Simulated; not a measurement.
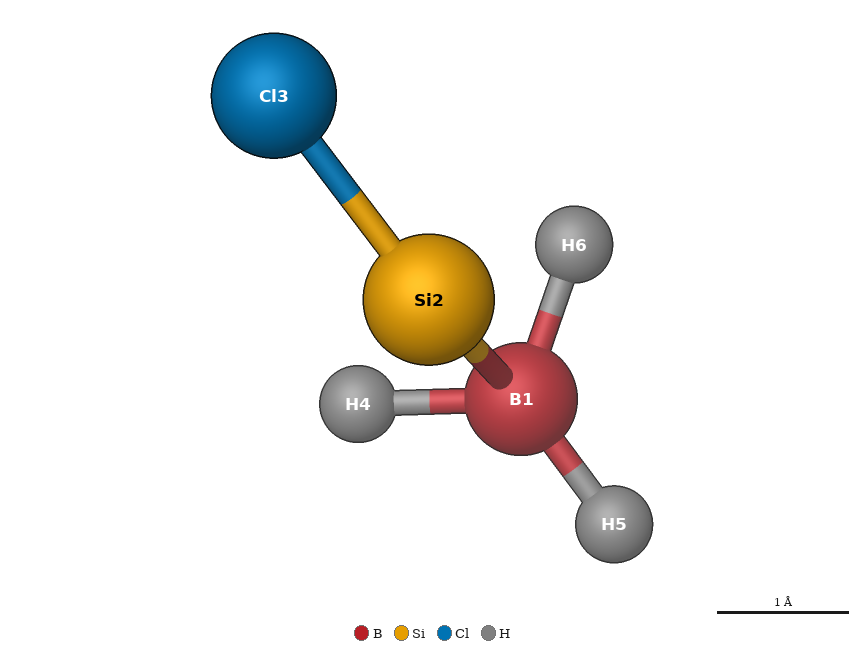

Orthographic view with a scale bar. Charge +1, singlet. Computed geometry: PBE-D4/def2-SVP optimisation. No frequency run is at hand to confirm it as a minimum.

Reconstruct the coordinates (Å) as seen: x to the right, y up, z towards the viewer, origin at the mean of the atomic positions.

```xyz
6
BClH3Si
B    0.46  -0.55  -0.59
Si  -0.25   0.22   1.08
Cl  -1.44   1.78   1.44
H   -0.79  -0.58  -0.70
H    1.17  -1.51  -0.67
H    0.86   0.64  -0.56
```

A run of the calculation behind this (6 atoms in its input) took 53 s on 2 threads of AMD EPYC 7R43. The host was shared, and the program was a development build.
